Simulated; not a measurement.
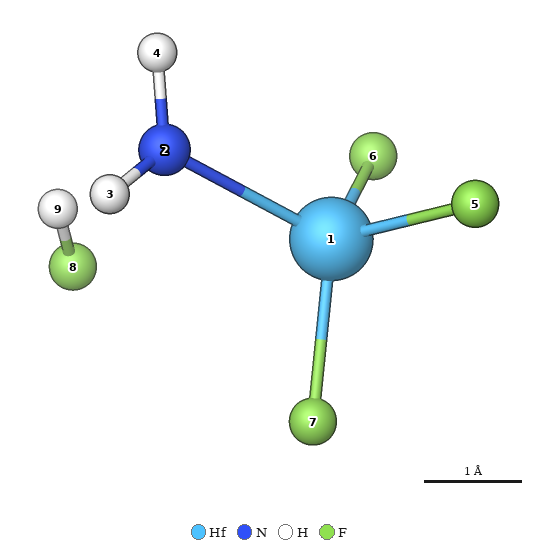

Fig. 1: The structure as given in the input (ball-and-stick view, seen at a tilt; atoms are numbered from 1 in the order of the input). Sticks mark near contacts.

## Geometry relaxation, with input and output: HfNH$_{3}$F$_{4}$

System: HfNH$_{3}$F$_{4}$.
Method: RKS PBE0/def2-SVP.

It belongs to a series of runs on one base structure; here: end point A relaxed. Figures and captions count atoms from 1; the log counts them from 0 in places.

## What the program printed
```
The last accepted step is kept in [file] (removed where the run ends without a failure and the disk answers)
Engine: dft, aarch64-unknown-linux-gnu
Functional definition: PBE0
  parameter a = 0.25
  parameter kappa = 0.804
  parameter beta = 0.06672455060314922
  exchange = (1 - a)*pbe_x(kappa = kappa, mu = beta*pi^2/3) + a*exact_x
  correlation = pbe_c(beta = beta)
1217 factors; integrals over basis functions are off by at most 3.3e-4 eV
mean field evaluation 1: about -13687.5048 eV, gradient 8.1e1 eV
mean field evaluation 2: about -13650.7882 eV, gradient 1.6e2 eV
mean field evaluation 4: about -13698.9992 eV, gradient 5.9e0 eV
mean field evaluation 8: about -13699.1024 eV, gradient 5.2e-1 eV
mean field evaluation 16: about -13699.1029 eV, gradient 1.0e-4 eV
mean field -13699.10290961 eV, -503.4327463427 hartree, gradient 1.3e-5 eV, S^2 0.000000; 0 other end points of the search recorded, 0 dependent functions left out
the calculation of the forces begins
reference -13699.10296956 eV, -503.4327485457 hartree; 29, 29 occupied and 88, 88 virtual orbitals, 1217 factors
relax step   1: F+E_penalty+E_count = -13699.10290961 eV  Δ(F+E_penalty+E_count) = +0.000e0 eV  max|allowed force component| = 1.723e0 eV/Å  Δτ_max = 0.0000 Å  (29 SCF iters, accepted)
these checks for a lower state are left out or cut short: starts, cluster_reference, orbital_swaps, neighbouring_geometries, increment
1217 factors; integrals over basis functions are off by at most 3.2e-4 eV
mean field -13699.30665547 eV, -503.4402338650 hartree, gradient 1.5e-5 eV, S^2 0.000000; 0 other end points of the search recorded, 0 dependent functions left out
[... from here on the field's lines of each further geometry are left out, up to the last ...]
relax step   2: F+E_penalty+E_count = -13699.30665547 eV  Δ(F+E_penalty+E_count) = -2.037e-1 eV  max|allowed force component| = 1.062e0 eV/Å  Δτ_max = 0.1958 Å  (34 SCF iters, accepted)
relax step   3: F+E_penalty+E_count = -13699.48341896 eV  Δ(F+E_penalty+E_count) = -1.768e-1 eV  max|allowed force component| = 7.180e-1 eV/Å  Δτ_max = 0.1955 Å  (29 SCF iters, accepted)
relax step   4: F+E_penalty+E_count = -13699.59086994 eV  Δ(F+E_penalty+E_count) = -1.075e-1 eV  max|allowed force component| = 8.132e-1 eV/Å  Δτ_max = 0.1954 Å  (35 SCF iters, accepted)
relax step   5: F+E_penalty+E_count = -13699.70679004 eV  Δ(F+E_penalty+E_count) = -1.159e-1 eV  max|allowed force component| = 7.933e-1 eV/Å  Δτ_max = 0.1443 Å  (35 SCF iters, accepted)
relax step   6: F+E_penalty+E_count = -13699.90033814 eV  Δ(F+E_penalty+E_count) = -1.935e-1 eV  max|allowed force component| = 1.327e0 eV/Å  Δτ_max = 0.1946 Å  (35 SCF iters, accepted)
relax step   7: F+E_penalty+E_count = -13700.40404941 eV  Δ(F+E_penalty+E_count) = -5.037e-1 eV  max|allowed force component| = 1.575e0 eV/Å  Δτ_max = 0.1931 Å  (34 SCF iters, accepted)
relax step   8: F+E_penalty+E_count = -13700.57736132 eV  Δ(F+E_penalty+E_count) = -1.733e-1 eV  max|allowed force component| = 3.436e0 eV/Å  Δτ_max = 0.1948 Å  (34 SCF iters, accepted)
relax step   9: F+E_penalty+E_count = -13700.92372268 eV  Δ(F+E_penalty+E_count) = -3.464e-1 eV  max|allowed force component| = 1.262e0 eV/Å  Δτ_max = 0.2000 Å  (34 SCF iters, accepted)
relax step  10: F+E_penalty+E_count = -13701.05291207 eV  Δ(F+E_penalty+E_count) = -1.292e-1 eV  max|allowed force component| = 1.055e0 eV/Å  Δτ_max = 0.2000 Å  (34 SCF iters, accepted)
relax step  11: F+E_penalty+E_count = -13701.06415645 eV  Δ(F+E_penalty+E_count) = -1.124e-2 eV  max|allowed force component| = 5.455e-1 eV/Å  Δτ_max = 0.2000 Å  (34 SCF iters, accepted)
relax step  12: F+E_penalty+E_count = -13701.11250066 eV  Δ(F+E_penalty+E_count) = -4.834e-2 eV  max|allowed force component| = 4.542e-1 eV/Å  Δτ_max = 0.1115 Å  (30 SCF iters, accepted)
relax step  13: F+E_penalty+E_count = -13701.13928037 eV  Δ(F+E_penalty+E_count) = -2.678e-2 eV  max|allowed force component| = 2.307e-1 eV/Å  Δτ_max = 0.1999 Å  (34 SCF iters, accepted)
relax step  14: F+E_penalty+E_count = -13701.16713322 eV  Δ(F+E_penalty+E_count) = -2.785e-2 eV  max|allowed force component| = 4.642e-1 eV/Å  Δτ_max = 0.1955 Å  (35 SCF iters, accepted)
relax step  15: F+E_penalty+E_count = -13701.20668789 eV  Δ(F+E_penalty+E_count) = -3.955e-2 eV  max|allowed force component| = 6.710e-1 eV/Å  Δτ_max = 0.1954 Å  (34 SCF iters, accepted)
relax step  16: F+E_penalty+E_count = -13701.25773043 eV  Δ(F+E_penalty+E_count) = -5.104e-2 eV  max|allowed force component| = 7.183e-1 eV/Å  Δτ_max = 0.1901 Å  (35 SCF iters, accepted)
relax step  17: F+E_penalty+E_count = -13701.33408112 eV  Δ(F+E_penalty+E_count) = -7.635e-2 eV  max|allowed force component| = 3.679e-1 eV/Å  Δτ_max = 0.1997 Å  (34 SCF iters, accepted)
relax step  18: F+E_penalty+E_count = -13701.37638279 eV  Δ(F+E_penalty+E_count) = -4.230e-2 eV  max|allowed force component| = 1.664e-1 eV/Å  Δτ_max = 0.1889 Å  (33 SCF iters, accepted)
relax step  19: F+E_penalty+E_count = -13701.37796176 eV  Δ(F+E_penalty+E_count) = -1.579e-3 eV  max|allowed force component| = 9.374e-2 eV/Å  Δτ_max = 0.0393 Å  (29 SCF iters, accepted)
the calculation of the forces begins
reference -13701.37874265 eV, -503.5163816644 hartree; 29, 29 occupied and 88, 88 virtual orbitals, 1215 factors
relax step  20: F+E_penalty+E_count = -13701.37868232 eV  Δ(F+E_penalty+E_count) = -7.206e-4 eV  max|allowed force component| = 1.045e-2 eV/Å  Δτ_max = 0.0270 Å  (28 SCF iters, accepted)
```

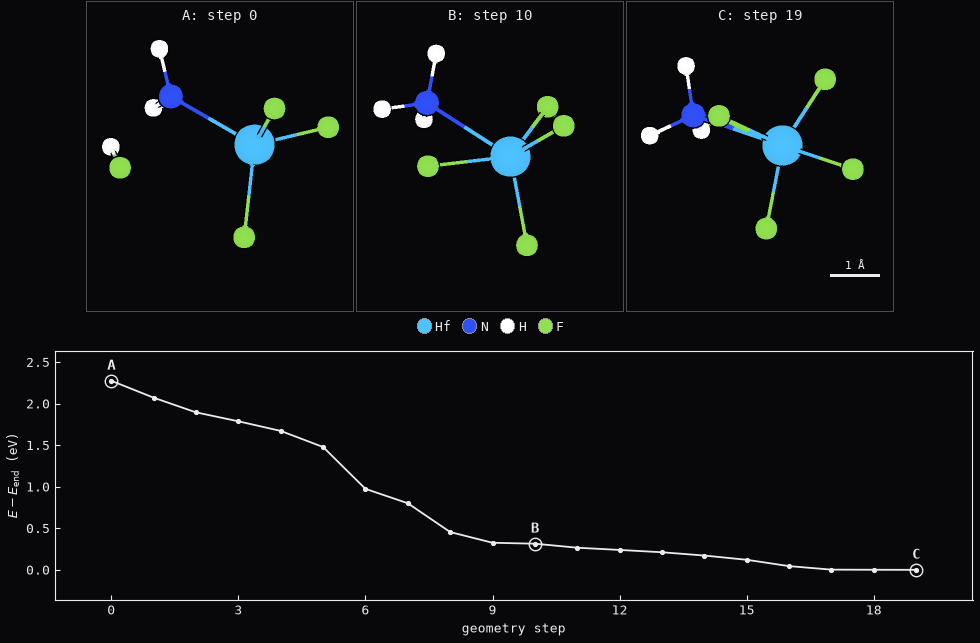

Fig. 2: Frames of the relaxation (ball-and-stick view, seen at a tilt) above the curves, on which the letters mark them (the first geometry is step 0 here and step 1 in the log).

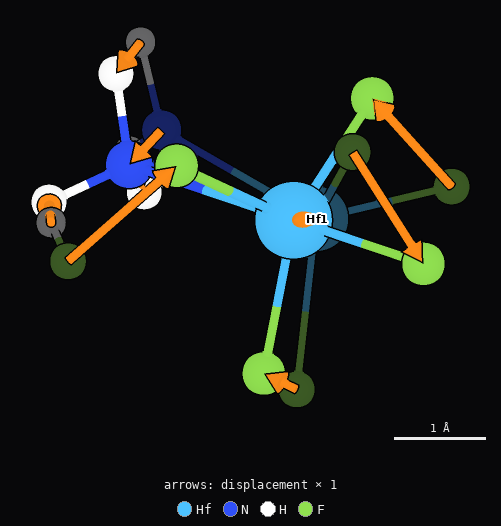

Fig. 3: Start (faint) and end (solid) with the displacements as orange arrows, at true length (ball-and-stick view, seen at a tilt). The two geometries are laid on each other by the best rigid fit. The atom that moves furthest after the best rigid fit is F8 (1.65 Å). By element the largest moves are F 1.65 Å, H 1.32 Å, Hf 0.66 Å, N 0.53 Å. Distances before and after: F8–H9 0.929 → 2.893 Å, Hf1–F8 3.171 → 1.925 Å, N2–H9 2.249 → 1.021 Å, Hf1–N2 2.155 → 2.429 Å. New bonds form: Hf1–F8 (3.17 → 1.93 Å), N2–H9 (2.25 → 1.02 Å). Bonds break: F8–H9 (0.93 → 2.89 Å). Among the angles that change: N2–Hf1–F7 110.8° → 179.9°, N2–Hf1–F6 110.1° → 80.0°, N2–Hf1–F5 107.7° → 79.9°. After 19 geometry steps the energy has fallen by 2.276 eV. Largest force component: 1.7 eV/Å at the start, 0.01 eV/Å at the end. (Atoms are counted from 1 in the order of the input.)

```
1215 factors; integrals over basis functions are off by at most 9.7e-4 eV
mean field -13701.37868232 eV, -503.5163794472 hartree, gradient 8.8e-6 eV, S^2 0.000000; 1 other end points of the search recorded, 0 dependent functions left out
the calculation of the forces begins
reference -13701.37874265 eV, -503.5163816644 hartree; 29, 29 occupied and 88, 88 virtual orbitals, 1215 factors
Total energy: -13701.37874265 eV, -503.5163816644 hartree
Atom 0 at    -0.525763    -0.279448    -0.017140 Å, force     0.000532    -0.002855    -0.001736 eV/Å
Atom 1 at    -0.246969     0.337037     2.315798 Å, force    -0.000312     0.000592    -0.000325 eV/Å
Atom 2 at    -0.033000    -0.468754     2.905199 Å, force    -0.000950    -0.010450     0.004380 eV/Å
Atom 3 at     0.512440     1.005742     2.452190 Å, force     0.009853     0.005582    -0.002925 eV/Å
Atom 4 at     1.158143    -1.133993     0.358147 Å, force     0.002715    -0.000045    -0.000561 eV/Å
Atom 5 at    -0.517100     1.638985    -0.177624 Å, force    -0.001190     0.003765     0.001482 eV/Å
Atom 6 at    -0.744998    -0.767769    -1.859161 Å, force    -0.000009    -0.000809    -0.002335 eV/Å
Atom 7 at    -2.103251    -1.088065     0.733994 Å, force    -0.001322    -0.000775     0.001762 eV/Å
Atom 8 at    -1.086303     0.767668     2.706396 Å, force    -0.009316     0.004994     0.000257 eV/Å
Dipole moment:     0.140896     0.312139     1.179848 e Å
```

## Trajectory as extended XYZ (Å, eV, eV/Å), 12 of the 20 frames kept, from step=1 to step=20
```
9
Properties=species:S:1:pos:R:3:forces:R:3 step=1 energy=-13699.10291
Hf    0.1252   -0.0531    0.0681   -0.3039   0.0170   1.7230
N     0.0230   -0.0446    2.2209   -0.2170   0.0659  -1.6228
H     0.0249   -0.9004    2.7762    0.0084   0.0512  -0.0187
H     0.4243    0.7025    2.7886   -0.0381  -0.0617  -0.0309
F     1.9632   -0.1137   -0.4254   -0.0187  -0.0147   0.0066
F    -0.4869    1.6129   -0.6242   -0.0088   0.0478   0.0015
F    -0.6726   -1.6310   -0.6406    0.0002  -0.0319   0.0033
F    -2.7969    0.1703    1.2783    0.1476  -0.0173  -0.2581
H    -2.1909    0.2685    1.9760    0.4303  -0.0563   0.1962
9
Properties=species:S:1:pos:R:3:forces:R:3 step=3 energy=-13699.48342
Hf   -0.0268   -0.0360    0.1467   -0.3244   0.0162  -0.6628
N    -0.0740   -0.0308    2.1922   -0.0761   0.0328   0.7035
H    -0.0205   -0.8871    2.7456    0.0305   0.0176   0.0087
H     0.3451    0.7137    2.7510   -0.0119  -0.0219   0.0025
F     1.8302   -0.1138   -0.3150   -0.1746  -0.0012   0.0751
F    -0.5675    1.6537   -0.5651    0.0715   0.0346   0.0115
F    -0.7653   -1.6455   -0.5739    0.0544  -0.0144   0.0250
F    -2.4339    0.1613    1.1402   -0.1987  -0.0366  -0.7180
H    -1.8743    0.1958    1.8961    0.6292  -0.0270   0.5544
9
Properties=species:S:1:pos:R:3:forces:R:3 step=4 energy=-13699.59087
Hf   -0.1303   -0.0253    0.1475   -0.3791   0.2010   0.1702
N    -0.1064   -0.0253    2.2320   -0.2887  -0.0259   0.4354
H    -0.0089   -0.8844    2.7742    0.0639   0.0037  -0.0033
H     0.3323    0.7186    2.7736    0.0078   0.0221   0.0106
F     1.7054   -0.1136   -0.2672    0.8132  -0.0524  -0.1960
F    -0.5808    1.6752   -0.5668   -0.0481   0.4261  -0.2595
F    -0.7913   -1.6477   -0.5669   -0.1934  -0.5651  -0.3143
F    -2.2679    0.1573    1.0371   -0.5667  -0.0077  -0.3771
H    -1.7389    0.1566    1.8543    0.5910  -0.0019   0.5340
9
Properties=species:S:1:pos:R:3:forces:R:3 step=6 energy=-13699.90034
Hf   -0.2345   -0.0098    0.0970   -0.3163   0.0152  -0.6173
N    -0.2417   -0.0121    2.2754    0.4374   0.0084   0.3166
H    -0.0109   -0.8688    2.7716    0.0045  -0.1875   0.0849
H     0.1976    0.7479    2.7940   -0.0803   0.0907   0.0020
F     1.6681   -0.1442   -0.1922   -0.4292   0.0225   0.2425
F    -0.5450    1.7043   -0.7049    0.0566  -0.3038   0.0363
F    -0.8024   -1.6562   -0.7099    0.1133   0.3235   0.0588
F    -2.1928    0.1518    1.1190   -0.5469   0.0223  -1.3267
H    -1.4253    0.0986    1.9679    0.7609   0.0087   1.2029
9
Properties=species:S:1:pos:R:3:forces:R:3 step=8 energy=-13700.57736
Hf   -0.4210    0.0101    0.0221    0.4775  -0.0602  -0.4193
N    -0.2093   -0.0330    2.3428    1.5384   2.6653  -2.0312
H     0.0512   -0.8318    2.7820    0.9957  -3.4356   1.7475
H     0.2148    0.7403    2.8268    0.1774   0.5319   0.1675
F     1.5210   -0.1511    0.0698   -0.3939   0.0374   0.1139
F    -0.5525    1.6858   -0.8879    0.0230  -0.0696  -0.1064
F    -0.8232   -1.6197   -0.8896    0.0380   0.0609  -0.1263
F    -2.1930    0.1469    0.9098   -0.1394   0.0335  -0.2867
H    -1.1747    0.0638    2.2420   -2.7168   0.2364   0.9410
9
Properties=species:S:1:pos:R:3:forces:R:3 step=10 energy=-13701.05291
Hf   -0.4981    0.0213    0.0318    0.5537  -0.2562  -1.0549
N    -0.2236   -0.0135    2.3523   -0.1009   0.1884  -0.2011
H     0.2350   -0.8397    2.7321    0.0381  -0.0030   0.0613
H     0.2607    0.8124    2.7088   -0.0118  -0.1090   0.0974
F     1.4251   -0.2266    0.2806   -0.1877   0.0396   0.0297
F    -0.4911    1.6331   -1.0014    0.0083  -0.0072   0.1679
F    -0.7994   -1.5059   -1.0882    0.0359   0.1203   0.1935
F    -2.2913    0.1156    0.7798   -0.2285   0.0384   0.2504
H    -1.2040    0.0146    2.6223   -0.1072  -0.0113   0.4557
9
Properties=species:S:1:pos:R:3:forces:R:3 step=11 energy=-13701.06416
Hf   -0.5204   -0.0310   -0.0453    0.3840   0.2930   0.4945
N    -0.2627    0.0343    2.3089   -0.0539  -0.1198   0.5354
H     0.2175   -0.8084    2.6550   -0.1777   0.2997  -0.1327
H     0.3231    0.8164    2.6179   -0.0671  -0.0990  -0.0608
F     1.3577   -0.2815    0.4607   -0.1123  -0.0790  -0.5455
F    -0.4765    1.6852   -0.9040    0.0049  -0.2084   0.0412
F    -0.7712   -1.5155   -1.2280    0.0386  -0.0039  -0.0171
F    -2.2830    0.0044    0.7744   -0.2087  -0.0649  -0.2734
H    -1.1714    0.1075    2.7781    0.1921  -0.0177  -0.0416
9
Properties=species:S:1:pos:R:3:forces:R:3 step=13 energy=-13701.13928
Hf   -0.5170   -0.0318   -0.0216   -0.1164   0.0121  -0.0347
N    -0.2573    0.0824    2.3352    0.0326   0.2307   0.1142
H     0.1585   -0.7769    2.6934    0.0447  -0.0943   0.0093
H     0.3709    0.8322    2.6424   -0.1084  -0.0948  -0.0345
F     1.3588   -0.3988    0.3351    0.0115  -0.0424   0.0021
F    -0.4804    1.7121   -0.8122   -0.0051  -0.0502   0.0280
F    -0.7427   -1.4573   -1.2785   -0.0061   0.0397  -0.0390
F    -2.3170   -0.1536    0.7270    0.1196  -0.0363  -0.0382
H    -1.1607    0.2031    2.7971    0.0276   0.0356  -0.0073
9
Properties=species:S:1:pos:R:3:forces:R:3 step=15 energy=-13701.20669
Hf   -0.5238   -0.1121   -0.0360   -0.3372  -0.0833  -0.2513
N    -0.2516    0.2117    2.3344    0.1935   0.2941   0.2027
H     0.0845   -0.6647    2.7404   -0.0121   0.0004  -0.0425
H     0.4472    0.9178    2.6146   -0.3457  -0.2525  -0.1476
F     1.2911   -0.7027    0.3464   -0.3395   0.0347  -0.0242
F    -0.4823    1.7547   -0.5531   -0.0216  -0.5992   0.1599
F    -0.7369   -1.2780   -1.5704    0.0563   0.4754   0.4151
F    -2.2802   -0.5418    0.7339    0.6710   0.0872  -0.2219
H    -1.1348    0.4265    2.8075    0.1354   0.0432  -0.0903
9
Properties=species:S:1:pos:R:3:forces:R:3 step=17 energy=-13701.33408
Hf   -0.5293   -0.2259   -0.0613   -0.1142   0.0218   0.0777
N    -0.2433    0.3114    2.3649   -0.0400  -0.0316  -0.3679
H     0.0475   -0.5351    2.8556    0.0083  -0.0031   0.0173
H     0.4710    1.0151    2.5586   -0.0285  -0.0024  -0.0068
F     1.1896   -0.9951    0.3417   -0.0151  -0.0640   0.0401
F    -0.4918    1.6768   -0.3417   -0.0014  -0.1292   0.0169
F    -0.7461   -0.9826   -1.8201    0.0320   0.2090   0.2577
F    -2.1754   -0.8761    0.7125    0.1400  -0.0219  -0.0199
H    -1.1090    0.6228    2.8076    0.0190   0.0213  -0.0151
9
Properties=species:S:1:pos:R:3:forces:R:3 step=18 energy=-13701.37638
Hf   -0.5272   -0.2672   -0.0222    0.0411  -0.0208   0.1322
N    -0.2457    0.3337    2.3156    0.0166   0.0220   0.0874
H     0.0154   -0.4708    2.8884   -0.0192  -0.0324  -0.0280
H     0.4818    1.0336    2.4706   -0.0010   0.0229  -0.0449
F     1.1478   -1.1333    0.3631    0.0339  -0.0161   0.0041
F    -0.4954    1.6463   -0.2084   -0.0031   0.0597   0.0080
F    -0.7448   -0.7955   -1.8469   -0.0212  -0.0305  -0.1664
F    -2.1179   -1.0461    0.7302   -0.0388  -0.0143   0.0222
H    -1.1009    0.7108    2.7273   -0.0084   0.0095  -0.0145
9
Properties=species:S:1:pos:R:3:forces:R:3 step=20 energy=-13701.37868
Hf   -0.5258   -0.2794   -0.0171    0.0005  -0.0029  -0.0017
N    -0.2470    0.3370    2.3158   -0.0003   0.0006  -0.0003
H    -0.0330   -0.4688    2.9052   -0.0009  -0.0104   0.0044
H     0.5124    1.0057    2.4522    0.0099   0.0056  -0.0029
F     1.1581   -1.1340    0.3581    0.0027   0.0000  -0.0006
F    -0.5171    1.6390   -0.1776   -0.0012   0.0038   0.0015
F    -0.7450   -0.7678   -1.8592    0.0000  -0.0008  -0.0023
F    -2.1033   -1.0881    0.7340   -0.0013  -0.0008   0.0018
H    -1.0863    0.7677    2.7064   -0.0093   0.0050   0.0003
```

This output came from the following input.

## Input file
```yaml
crystal:
  periodic: [false, false, false]
  atoms:
    - { symbol: Hf, position_ang: [0.125238, -0.05307, 0.068115] }
    - { symbol: "N", position_ang: [0.022975, -0.044584, 2.220882] }
    - { symbol: H, position_ang: [0.024882, -0.900416, 2.776181] }
    - { symbol: H, position_ang: [0.424314, 0.702463, 2.788648] }
    - { symbol: F, position_ang: [1.963193, -0.113667, -0.425444] }
    - { symbol: F, position_ang: [-0.486929, 1.612944, -0.624236] }
    - { symbol: F, position_ang: [-0.672632, -1.631025, -0.640632] }
    - { symbol: F, position_ang: [-2.796928, 0.170298, 1.278292] }
    - { symbol: H, position_ang: [-2.190914, 0.268459, 1.975994] }
basis:
  gaussian: { orbitals: def2-SVP }
hamiltonian:
  xc: pbe0
relax:
  f_tol: 0.03
  max_steps: 50
```

Launched with:
```bash
dft run input.yaml --threads 4 --pin off --max-ram 5120MiB --backend cpu --events-out ev --progress --plain --runs-dir out
```

## Summary

```tsv
quantity	value
outcome	converged
total energy	−13701.3787 eV
mean-field energy	−13701.3787 eV
largest force (length of the vector) at the end	0.012 eV/Å
hardware	4 threads of Arm Neoverse V2, 24 GiB of memory available, shared host
wall time	40 s (CPU time 2.5 min)
peak memory	0.28 GiB
```
